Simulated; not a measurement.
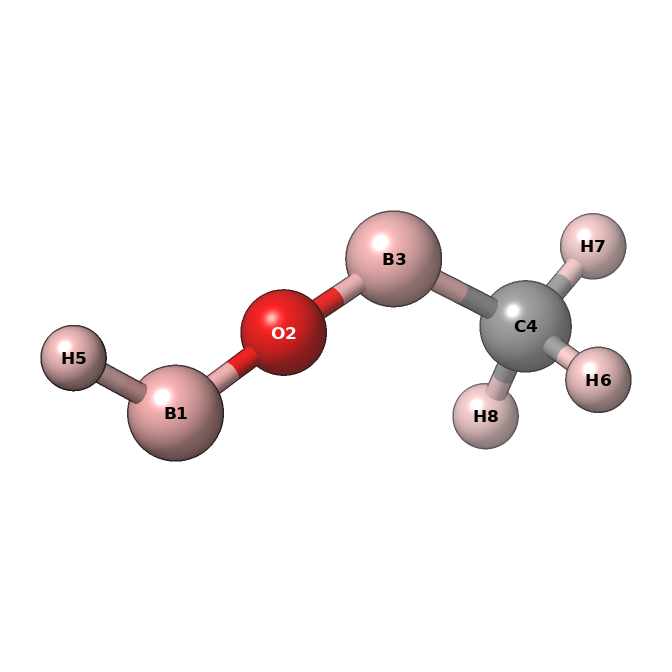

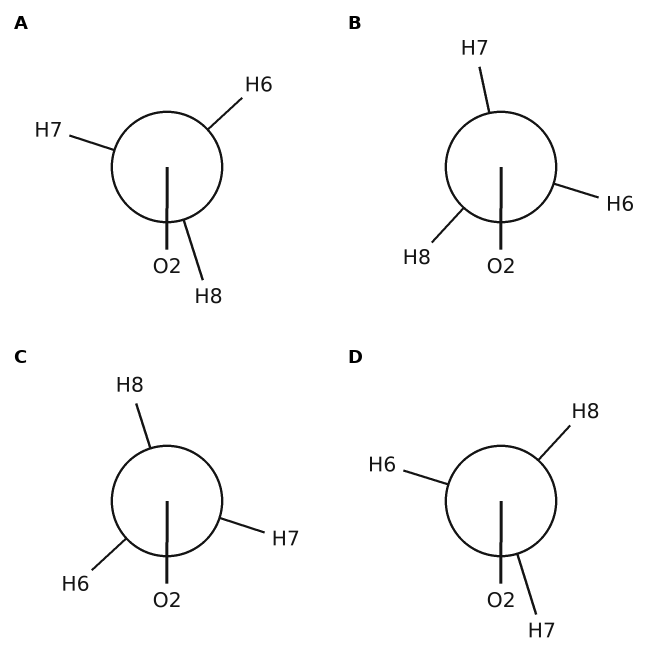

Distant atoms are faded towards the background colour. Bonds that would overlap in a projection are set slightly apart. The computed structure is the end point of a PBE-D4/def2-SVP optimisation. No frequency run is at hand to confirm it as a minimum.

> Which Newman projection shows the view along B3–C4, with B3 in front?

B. The torsion angle O2–B3–C4–H6 is −73°, synclinal (gauche).

Cost: the calculation behind this (8 atoms in its input) took 6.5 s on 2 threads of Intel Xeon 6975P-C. The host was shared, so the time is rough. The program was a development build.
